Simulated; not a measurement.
Molecular dynamics of ZrHCl2OF (part 1 of 2)

System: ZrHCl2OF.
Method: RKS PBE/def2-SVP.

It belongs to a series of runs on one base structure; here: dynamics from the last frame of an earlier run. Figures and captions count atoms from 1; the log counts them from 0 in places.

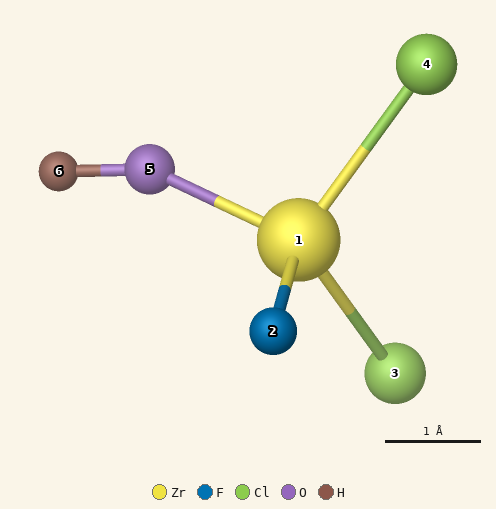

**Figure 1.** The structure as given in the input (ball-and-stick view, seen at a tilt; atoms are numbered from 1 in the order of the input). Sticks mark near contacts. Bond lengths as drawn: Cl–Zr 2.33 to 2.37 Å, F–Zr 1.91 Å, H–O 0.98 Å and O–Zr 1.91 Å.

**The input**
```yaml
crystal:
  periodic: [false, false, false]
  atoms:
    - { symbol: Zr, position_ang: [0.026324, 0.070311, 0.116178] }
    - { symbol: F, position_ang: [0.19584, 0.35517, 1.994561] }
    - { symbol: Cl, position_ang: [2.17348, -0.072369, -0.886979] }
    - { symbol: Cl, position_ang: [-1.182411, 1.829654, -0.807559] }
    - { symbol: O, position_ang: [-0.946775, -1.48756, -0.408869] }
    - { symbol: H, position_ang: [-1.231928, -2.412747, -0.264758] }
basis:
  gaussian: { orbitals: def2-SVP }
hamiltonian:
  xc: pbe
md:
  timestep: 0.5
  n_steps: 150
  ensemble: nve
  temperature: 200.0
  initial_velocities: maxwell_boltzmann
  seed: 432758
```

Machine: 1 thread of Arm Neoverse V2, 24 GiB of memory available, shared host.

Launched with:
```bash
dft run input.yaml --threads 1 --pin off --max-ram 2048MiB --backend cpu --events-out ev --progress --plain --runs-dir out
```

**Output**
```
Engine: dft, aarch64-unknown-linux-gnu
Functional definition: PBE
  parameter kappa = 0.804
  parameter beta = 0.06672455060314922
  exchange = pbe_x(kappa = kappa, mu = beta*pi^2/3)
  correlation = pbe_c(beta = beta)
1017 factors; their error is unknown
mean field evaluation 1: about -31080.4185 eV, gradient 6.8e1 eV
mean field evaluation 2: about -30946.4244 eV, gradient 2.4e2 eV
mean field evaluation 4: about -31087.5700 eV, gradient 1.9e1 eV
mean field evaluation 8: about -31088.5333 eV, gradient 2.3e-1 eV
mean field evaluation 16: about -31088.4917 eV, gradient 2.4e-4 eV
mean field -31088.49166237 eV, -1142.4809960555 hartree, gradient 5.7e-5 eV, S^2 0.000000; 0 other end points of the search recorded, 0 dependent functions left out
the calculation of the forces begins
reference -31088.49174268 eV, -1142.4809990070 hartree; 32, 32 occupied and 68, 68 virtual orbitals, 1017 factors
md step     0: t =     0.00 fs  T =   200.0 K  F+E_penalty+E_count = -31088.49166237 eV  E_kin = 0.103408 eV  conserved = -31088.38825437 eV  (27 SCF iters)
these checks for a lower state are left out or cut short: starts, cluster_reference, orbital_swaps, neighbouring_geometries, increment
1017 factors; their error is unknown
mean field -31088.49052918 eV, -1142.4809544117 hartree, gradient 9.6e-6 eV, S^2 0.000000; 0 other end points of the search recorded, 0 dependent functions left out
the calculation of the forces begins
reference -31088.49060949 eV, -1142.4809573628 hartree; 32, 32 occupied and 68, 68 virtual orbitals, 1017 factors
md step     1: t =     0.50 fs  T =   197.8 K  F+E_penalty+E_count = -31088.49052918 eV  E_kin = 0.102283 eV  conserved = -31088.38824570 eV  (32 SCF iters)
[... from here on the SCF iterations and repeated set-up lines of each step are left out, up to the last step ...]
md step     2: t =     1.00 fs  T =   196.5 K  F+E_penalty+E_count = -31088.48984539 eV  E_kin = 0.101592 eV  conserved = -31088.38825304 eV  (31 SCF iters)
md step     3: t =     1.50 fs  T =   195.8 K  F+E_penalty+E_count = -31088.48949727 eV  E_kin = 0.101224 eV  conserved = -31088.38827330 eV  (32 SCF iters)
md step     4: t =     2.00 fs  T =   195.1 K  F+E_penalty+E_count = -31088.48917194 eV  E_kin = 0.100875 eV  conserved = -31088.38829707 eV  (32 SCF iters)
md step     5: t =     2.50 fs  T =   193.8 K  F+E_penalty+E_count = -31088.48850284 eV  E_kin = 0.100190 eV  conserved = -31088.38831323 eV  (31 SCF iters)
md step     6: t =     3.00 fs  T =   191.3 K  F+E_penalty+E_count = -31088.48724718 eV  E_kin = 0.098935 eV  conserved = -31088.38831265 eV  (31 SCF iters)
md step     7: t =     3.50 fs  T =   187.8 K  F+E_penalty+E_count = -31088.48541951 eV  E_kin = 0.097125 eV  conserved = -31088.38829468 eV  (31 SCF iters)
md step     8: t =     4.00 fs  T =   183.8 K  F+E_penalty+E_count = -31088.48330180 eV  E_kin = 0.095034 eV  conserved = -31088.38826773 eV  (31 SCF iters)
md step     9: t =     4.50 fs  T =   180.0 K  F+E_penalty+E_count = -31088.48131194 eV  E_kin = 0.093066 eV  conserved = -31088.38824587 eV  (31 SCF iters)
md step    10: t =     5.00 fs  T =   177.1 K  F+E_penalty+E_count = -31088.47978743 eV  E_kin = 0.091546 eV  conserved = -31088.38824101 eV  (31 SCF iters)
md step    11: t =     5.50 fs  T =   175.1 K  F+E_penalty+E_count = -31088.47880353 eV  E_kin = 0.090548 eV  conserved = -31088.38825565 eV  (31 SCF iters)
md step    12: t =     6.00 fs  T =   173.8 K  F+E_penalty+E_count = -31088.47813552 eV  E_kin = 0.089854 eV  conserved = -31088.38828126 eV  (31 SCF iters)
md step    13: t =     6.50 fs  T =   172.3 K  F+E_penalty+E_count = -31088.47738861 eV  E_kin = 0.089085 eV  conserved = -31088.38830361 eV  (31 SCF iters)
md step    14: t =     7.00 fs  T =   170.0 K  F+E_penalty+E_count = -31088.47621613 eV  E_kin = 0.087905 eV  conserved = -31088.38831108 eV  (31 SCF iters)
md step    15: t =     7.50 fs  T =   166.7 K  F+E_penalty+E_count = -31088.47449996 eV  E_kin = 0.086200 eV  conserved = -31088.38830041 eV  (31 SCF iters)
md step    16: t =     8.00 fs  T =   162.7 K  F+E_penalty+E_count = -31088.47240280 eV  E_kin = 0.084125 eV  conserved = -31088.38827744 eV  (31 SCF iters)
md step    17: t =     8.50 fs  T =   158.6 K  F+E_penalty+E_count = -31088.47028043 eV  E_kin = 0.082027 eV  conserved = -31088.38825316 eV  (29 SCF iters)
md step    18: t =     9.00 fs  T =   155.3 K  F+E_penalty+E_count = -31088.46851100 eV  E_kin = 0.080273 eV  conserved = -31088.38823849 eV  (32 SCF iters)
md step    19: t =     9.50 fs  T =   153.0 K  F+E_penalty+E_count = -31088.46732478 eV  E_kin = 0.079085 eV  conserved = -31088.38823947 eV  (32 SCF iters)
md step    20: t =    10.00 fs  T =   151.7 K  F+E_penalty+E_count = -31088.46670695 eV  E_kin = 0.078452 eV  conserved = -31088.38825539 eV  (31 SCF iters)
md step    21: t =    10.50 fs  T =   151.1 K  F+E_penalty+E_count = -31088.46640954 eV  E_kin = 0.078131 eV  conserved = -31088.38827876 eV  (31 SCF iters)
md step    22: t =    11.00 fs  T =   150.4 K  F+E_penalty+E_count = -31088.46606896 eV  E_kin = 0.077771 eV  conserved = -31088.38829829 eV  (31 SCF iters)
md step    23: t =    11.50 fs  T =   149.1 K  F+E_penalty+E_count = -31088.46538273 eV  E_kin = 0.077079 eV  conserved = -31088.38830369 eV  (32 SCF iters)
md step    24: t =    12.00 fs  T =   146.9 K  F+E_penalty+E_count = -31088.46426832 eV  E_kin = 0.075977 eV  conserved = -31088.38829099 eV  (31 SCF iters)
md step    25: t =    12.50 fs  T =   144.4 K  F+E_penalty+E_count = -31088.46292234 eV  E_kin = 0.074656 eV  conserved = -31088.38826590 eV  (31 SCF iters)
md step    26: t =    13.00 fs  T =   142.1 K  F+E_penalty+E_count = -31088.46173353 eV  E_kin = 0.073493 eV  conserved = -31088.38824093 eV  (31 SCF iters)
md step    27: t =    13.50 fs  T =   140.9 K  F+E_penalty+E_count = -31088.46108417 eV  E_kin = 0.072854 eV  conserved = -31088.38823004 eV  (31 SCF iters)
md step    28: t =    14.00 fs  T =   141.0 K  F+E_penalty+E_count = -31088.46114052 eV  E_kin = 0.072901 eV  conserved = -31088.38823938 eV  (31 SCF iters)
md step    29: t =    14.50 fs  T =   142.1 K  F+E_penalty+E_count = -31088.46176022 eV  E_kin = 0.073497 eV  conserved = -31088.38826365 eV  (31 SCF iters)
md step    30: t =    15.00 fs  T =   143.7 K  F+E_penalty+E_count = -31088.46257326 eV  E_kin = 0.074284 eV  conserved = -31088.38828951 eV  (31 SCF iters)
md step    31: t =    15.50 fs  T =   144.8 K  F+E_penalty+E_count = -31088.46318685 eV  E_kin = 0.074884 eV  conserved = -31088.38830322 eV  (31 SCF iters)
md step    32: t =    16.00 fs  T =   145.2 K  F+E_penalty+E_count = -31088.46339372 eV  E_kin = 0.075095 eV  conserved = -31088.38829859 eV  (32 SCF iters)
md step    33: t =    16.50 fs  T =   145.0 K  F+E_penalty+E_count = -31088.46327041 eV  E_kin = 0.074992 eV  conserved = -31088.38827885 eV  (32 SCF iters)
md step    34: t =    17.00 fs  T =   144.8 K  F+E_penalty+E_count = -31088.46312859 eV  E_kin = 0.074874 eV  conserved = -31088.38825411 eV  (32 SCF iters)
md step    35: t =    17.50 fs  T =   145.3 K  F+E_penalty+E_count = -31088.46335832 eV  E_kin = 0.075122 eV  conserved = -31088.38823601 eV  (31 SCF iters)
md step    36: t =    18.00 fs  T =   147.0 K  F+E_penalty+E_count = -31088.46424537 eV  E_kin = 0.076013 eV  conserved = -31088.38823268 eV  (28 SCF iters)
md step    37: t =    18.50 fs  T =   150.1 K  F+E_penalty+E_count = -31088.46584255 eV  E_kin = 0.077597 eV  conserved = -31088.38824559 eV  (31 SCF iters)
md step    38: t =    19.00 fs  T =   154.1 K  F+E_penalty+E_count = -31088.46794602 eV  E_kin = 0.079677 eV  conserved = -31088.38826906 eV  (31 SCF iters)
md step    39: t =    19.50 fs  T =   158.4 K  F+E_penalty+E_count = -31088.47018499 eV  E_kin = 0.081893 eV  conserved = -31088.38829231 eV  (31 SCF iters)
md step    40: t =    20.00 fs  T =   162.2 K  F+E_penalty+E_count = -31088.47219055 eV  E_kin = 0.083887 eV  conserved = -31088.38830386 eV  (31 SCF iters)
md step    41: t =    20.50 fs  T =   165.3 K  F+E_penalty+E_count = -31088.47377303 eV  E_kin = 0.085475 eV  conserved = -31088.38829754 eV  (30 SCF iters)
md step    42: t =    21.00 fs  T =   167.8 K  F+E_penalty+E_count = -31088.47501985 eV  E_kin = 0.086744 eV  conserved = -31088.38827587 eV  (31 SCF iters)
md step    43: t =    21.50 fs  T =   170.2 K  F+E_penalty+E_count = -31088.47625450 eV  E_kin = 0.088004 eV  conserved = -31088.38825032 eV  (30 SCF iters)
md step    44: t =    22.00 fs  T =   173.3 K  F+E_penalty+E_count = -31088.47786065 eV  E_kin = 0.089625 eV  conserved = -31088.38823541 eV  (31 SCF iters)
md step    45: t =    22.50 fs  T =   177.6 K  F+E_penalty+E_count = -31088.48006142 eV  E_kin = 0.091821 eV  conserved = -31088.38824031 eV  (31 SCF iters)
md step    46: t =    23.00 fs  T =   182.8 K  F+E_penalty+E_count = -31088.48278228 eV  E_kin = 0.094519 eV  conserved = -31088.38826284 eV  (30 SCF iters)
md step    47: t =    23.50 fs  T =   188.4 K  F+E_penalty+E_count = -31088.48568402 eV  E_kin = 0.097393 eV  conserved = -31088.38829093 eV  (32 SCF iters)
md step    48: t =    24.00 fs  T =   193.5 K  F+E_penalty+E_count = -31088.48834554 eV  E_kin = 0.100035 eV  conserved = -31088.38831007 eV  (31 SCF iters)
md step    49: t =    24.50 fs  T =   197.6 K  F+E_penalty+E_count = -31088.49048545 eV  E_kin = 0.102174 eV  conserved = -31088.38831137 eV  (31 SCF iters)
md step    50: t =    25.00 fs  T =   200.8 K  F+E_penalty+E_count = -31088.49209838 eV  E_kin = 0.103803 eV  conserved = -31088.38829559 eV  (31 SCF iters)
md step    51: t =    25.50 fs  T =   203.4 K  F+E_penalty+E_count = -31088.49344337 eV  E_kin = 0.105172 eV  conserved = -31088.38827158 eV  (31 SCF iters)
md step    52: t =    26.00 fs  T =   206.3 K  F+E_penalty+E_count = -31088.49490608 eV  E_kin = 0.106655 eV  conserved = -31088.38825129 eV  (31 SCF iters)
md step    53: t =    26.50 fs  T =   210.0 K  F+E_penalty+E_count = -31088.49681125 eV  E_kin = 0.108567 eV  conserved = -31088.38824427 eV  (30 SCF iters)
md step    54: t =    27.00 fs  T =   214.7 K  F+E_penalty+E_count = -31088.49927121 eV  E_kin = 0.111017 eV  conserved = -31088.38825394 eV  (31 SCF iters)
md step    55: t =    27.50 fs  T =   220.2 K  F+E_penalty+E_count = -31088.50213157 eV  E_kin = 0.113855 eV  conserved = -31088.38827629 eV  (29 SCF iters)
md step    56: t =    28.00 fs  T =   225.8 K  F+E_penalty+E_count = -31088.50503444 eV  E_kin = 0.116733 eV  conserved = -31088.38830139 eV  (30 SCF iters)
md step    57: t =    28.50 fs  T =   230.7 K  F+E_penalty+E_count = -31088.50757496 eV  E_kin = 0.119258 eV  conserved = -31088.38831711 eV  (30 SCF iters)
md step    58: t =    29.00 fs  T =   234.4 K  F+E_penalty+E_count = -31088.50948840 eV  E_kin = 0.121173 eV  conserved = -31088.38831567 eV  (30 SCF iters)
md step    59: t =    29.50 fs  T =   236.9 K  F+E_penalty+E_count = -31088.51077740 eV  E_kin = 0.122481 eV  conserved = -31088.38829681 eV  (30 SCF iters)
md step    60: t =    30.00 fs  T =   238.7 K  F+E_penalty+E_count = -31088.51171177 eV  E_kin = 0.123441 eV  conserved = -31088.38827049 eV  (31 SCF iters)
md step    61: t =    30.50 fs  T =   240.7 K  F+E_penalty+E_count = -31088.51268015 eV  E_kin = 0.124429 eV  conserved = -31088.38825126 eV  (30 SCF iters)
md step    62: t =    31.00 fs  T =   243.1 K  F+E_penalty+E_count = -31088.51396842 eV  E_kin = 0.125718 eV  conserved = -31088.38825037 eV  (30 SCF iters)
md step    63: t =    31.50 fs  T =   246.2 K  F+E_penalty+E_count = -31088.51558962 eV  E_kin = 0.127321 eV  conserved = -31088.38826865 eV  (30 SCF iters)
md step    64: t =    32.00 fs  T =   249.4 K  F+E_penalty+E_count = -31088.51727134 eV  E_kin = 0.128975 eV  conserved = -31088.38829615 eV  (30 SCF iters)
md step    65: t =    32.50 fs  T =   252.0 K  F+E_penalty+E_count = -31088.51860775 eV  E_kin = 0.130290 eV  conserved = -31088.38831782 eV  (31 SCF iters)
md step    66: t =    33.00 fs  T =   253.3 K  F+E_penalty+E_count = -31088.51928393 eV  E_kin = 0.130961 eV  conserved = -31088.38832298 eV  (31 SCF iters)
md step    67: t =    33.50 fs  T =   253.2 K  F+E_penalty+E_count = -31088.51923996 eV  E_kin = 0.130930 eV  conserved = -31088.38830992 eV  (31 SCF iters)
md step    68: t =    34.00 fs  T =   252.2 K  F+E_penalty+E_count = -31088.51869531 eV  E_kin = 0.130409 eV  conserved = -31088.38828592 eV  (31 SCF iters)
md step    69: t =    34.50 fs  T =   251.0 K  F+E_penalty+E_count = -31088.51803544 eV  E_kin = 0.129772 eV  conserved = -31088.38826309 eV  (30 SCF iters)
md step    70: t =    35.00 fs  T =   250.2 K  F+E_penalty+E_count = -31088.51762677 eV  E_kin = 0.129375 eV  conserved = -31088.38825161 eV  (31 SCF iters)
md step    71: t =    35.50 fs  T =   250.3 K  F+E_penalty+E_count = -31088.51765152 eV  E_kin = 0.129395 eV  conserved = -31088.38825677 eV  (30 SCF iters)
md step    72: t =    36.00 fs  T =   250.9 K  F+E_penalty+E_count = -31088.51802652 eV  E_kin = 0.129750 eV  conserved = -31088.38827616 eV  (30 SCF iters)
md step    73: t =    36.50 fs  T =   251.7 K  F+E_penalty+E_count = -31088.51844011 eV  E_kin = 0.130139 eV  conserved = -31088.38830098 eV  (31 SCF iters)
md step    74: t =    37.00 fs  T =   251.8 K  F+E_penalty+E_count = -31088.51849147 eV  E_kin = 0.130172 eV  conserved = -31088.38831936 eV  (31 SCF iters)
md step    75: t =    37.50 fs  T =   250.6 K  F+E_penalty+E_count = -31088.51787727 eV  E_kin = 0.129556 eV  conserved = -31088.38832140 eV  (28 SCF iters)
md step    76: t =    38.00 fs  T =   248.0 K  F+E_penalty+E_count = -31088.51654357 eV  E_kin = 0.128238 eV  conserved = -31088.38830536 eV  (31 SCF iters)
md step    77: t =    38.50 fs  T =   244.5 K  F+E_penalty+E_count = -31088.51471897 eV  E_kin = 0.126441 eV  conserved = -31088.38827847 eV  (30 SCF iters)
md step    78: t =    39.00 fs  T =   240.9 K  F+E_penalty+E_count = -31088.51280137 eV  E_kin = 0.124547 eV  conserved = -31088.38825480 eV  (30 SCF iters)
md step    79: t =    39.50 fs  T =   237.7 K  F+E_penalty+E_count = -31088.51114387 eV  E_kin = 0.122897 eV  conserved = -31088.38824727 eV  (30 SCF iters)
md step    80: t =    40.00 fs  T =   235.2 K  F+E_penalty+E_count = -31088.50985931 eV  E_kin = 0.121600 eV  conserved = -31088.38825977 eV  (30 SCF iters)
md step    81: t =    40.50 fs  T =   233.0 K  F+E_penalty+E_count = -31088.50876104 eV  E_kin = 0.120476 eV  conserved = -31088.38828475 eV  (31 SCF iters)
md step    82: t =    41.00 fs  T =   230.5 K  F+E_penalty+E_count = -31088.50747632 eV  E_kin = 0.119168 eV  conserved = -31088.38830801 eV  (31 SCF iters)
md step    83: t =    41.50 fs  T =   227.0 K  F+E_penalty+E_count = -31088.50566088 eV  E_kin = 0.117344 eV  conserved = -31088.38831719 eV  (31 SCF iters)
md step    84: t =    42.00 fs  T =   222.2 K  F+E_penalty+E_count = -31088.50318731 eV  E_kin = 0.114879 eV  conserved = -31088.38830816 eV  (31 SCF iters)
md step    85: t =    42.50 fs  T =   216.5 K  F+E_penalty+E_count = -31088.50020875 eV  E_kin = 0.111923 eV  conserved = -31088.38828610 eV  (31 SCF iters)
md step    86: t =    43.00 fs  T =   210.5 K  F+E_penalty+E_count = -31088.49707908 eV  E_kin = 0.108817 eV  conserved = -31088.38826190 eV  (31 SCF iters)
md step    87: t =    43.50 fs  T =   204.9 K  F+E_penalty+E_count = -31088.49418334 eV  E_kin = 0.105937 eV  conserved = -31088.38824667 eV  (31 SCF iters)
md step    88: t =    44.00 fs  T =   200.2 K  F+E_penalty+E_count = -31088.49176309 eV  E_kin = 0.103516 eV  conserved = -31088.38824709 eV  (30 SCF iters)
md step    89: t =    44.50 fs  T =   196.4 K  F+E_penalty+E_count = -31088.48981134 eV  E_kin = 0.101549 eV  conserved = -31088.38826284 eV  (30 SCF iters)
md step    90: t =    45.00 fs  T =   193.0 K  F+E_penalty+E_count = -31088.48807762 eV  E_kin = 0.099791 eV  conserved = -31088.38828678 eV  (30 SCF iters)
md step    91: t =    45.50 fs  T =   189.3 K  F+E_penalty+E_count = -31088.48618139 eV  E_kin = 0.097874 eV  conserved = -31088.38830764 eV  (30 SCF iters)
md step    92: t =    46.00 fs  T =   184.7 K  F+E_penalty+E_count = -31088.48378975 eV  E_kin = 0.095475 eV  conserved = -31088.38831475 eV  (32 SCF iters)
md step    93: t =    46.50 fs  T =   178.9 K  F+E_penalty+E_count = -31088.48078358 eV  E_kin = 0.092480 eV  conserved = -31088.38830346 eV  (31 SCF iters)
md step    94: t =    47.00 fs  T =   172.2 K  F+E_penalty+E_count = -31088.47732899 eV  E_kin = 0.089051 eV  conserved = -31088.38827838 eV  (28 SCF iters)
md step    95: t =    47.50 fs  T =   165.5 K  F+E_penalty+E_count = -31088.47380479 eV  E_kin = 0.085553 eV  conserved = -31088.38825212 eV  (31 SCF iters)
md step    96: t =    48.00 fs  T =   159.3 K  F+E_penalty+E_count = -31088.47060952 eV  E_kin = 0.082371 eV  conserved = -31088.38823860 eV  (30 SCF iters)
md step    97: t =    48.50 fs  T =   154.2 K  F+E_penalty+E_count = -31088.46794888 eV  E_kin = 0.079704 eV  conserved = -31088.38824493 eV  (31 SCF iters)
md step    98: t =    49.00 fs  T =   149.8 K  F+E_penalty+E_count = -31088.46572730 eV  E_kin = 0.077460 eV  conserved = -31088.38826697 eV  (31 SCF iters)
md step    99: t =    49.50 fs  T =   145.7 K  F+E_penalty+E_count = -31088.46360995 eV  E_kin = 0.075318 eV  conserved = -31088.38829201 eV  (31 SCF iters)
md step   100: t =    50.00 fs  T =   141.0 K  F+E_penalty+E_count = -31088.46121546 eV  E_kin = 0.072909 eV  conserved = -31088.38830650 eV  (31 SCF iters)
md step   101: t =    50.50 fs  T =   135.4 K  F+E_penalty+E_count = -31088.45832347 eV  E_kin = 0.070020 eV  conserved = -31088.38830338 eV  (31 SCF iters)
md step   102: t =    51.00 fs  T =   129.0 K  F+E_penalty+E_count = -31088.45498436 eV  E_kin = 0.066699 eV  conserved = -31088.38828497 eV  (32 SCF iters)
md step   103: t =    51.50 fs  T =   122.3 K  F+E_penalty+E_count = -31088.45148586 eV  E_kin = 0.063225 eV  conserved = -31088.38826058 eV  (31 SCF iters)
md step   104: t =    52.00 fs  T =   116.0 K  F+E_penalty+E_count = -31088.44820929 eV  E_kin = 0.059968 eV  conserved = -31088.38824156 eV  (31 SCF iters)
md step   105: t =    52.50 fs  T =   110.7 K  F+E_penalty+E_count = -31088.44545247 eV  E_kin = 0.057216 eV  conserved = -31088.38823627 eV  (32 SCF iters)
md step   106: t =    53.00 fs  T =   106.5 K  F+E_penalty+E_count = -31088.44329819 eV  E_kin = 0.055051 eV  conserved = -31088.38824688 eV  (31 SCF iters)
md step   107: t =    53.50 fs  T =   103.1 K  F+E_penalty+E_count = -31088.44158034 eV  E_kin = 0.053312 eV  conserved = -31088.38826857 eV  (31 SCF iters)
md step   108: t =    54.00 fs  T =    99.9 K  F+E_penalty+E_count = -31088.43996005 eV  E_kin = 0.051669 eV  conserved = -31088.38829134 eV  (31 SCF iters)
md step   109: t =    54.50 fs  T =    96.3 K  F+E_penalty+E_count = -31088.43808317 eV  E_kin = 0.049779 eV  conserved = -31088.38830399 eV  (31 SCF iters)
md step   110: t =    55.00 fs  T =    91.8 K  F+E_penalty+E_count = -31088.43575471 eV  E_kin = 0.047455 eV  conserved = -31088.38829936 eV  (32 SCF iters)
md step   111: t =    55.50 fs  T =    86.6 K  F+E_penalty+E_count = -31088.43304826 eV  E_kin = 0.044770 eV  conserved = -31088.38827859 eV  (31 SCF iters)
md step   112: t =    56.00 fs  T =    81.3 K  F+E_penalty+E_count = -31088.43028585 eV  E_kin = 0.042034 eV  conserved = -31088.38825165 eV  (28 SCF iters)
md step   113: t =    56.50 fs  T =    76.7 K  F+E_penalty+E_count = -31088.42788287 eV  E_kin = 0.039650 eV  conserved = -31088.38823265 eV  (24 SCF iters)
```

The PBE/def2-SVP dynamics run behind this (6 atoms in its input) needed 9.8 min on one thread of Arm Neoverse V2. The machine was shared, so the time is rough. The program was a development build.
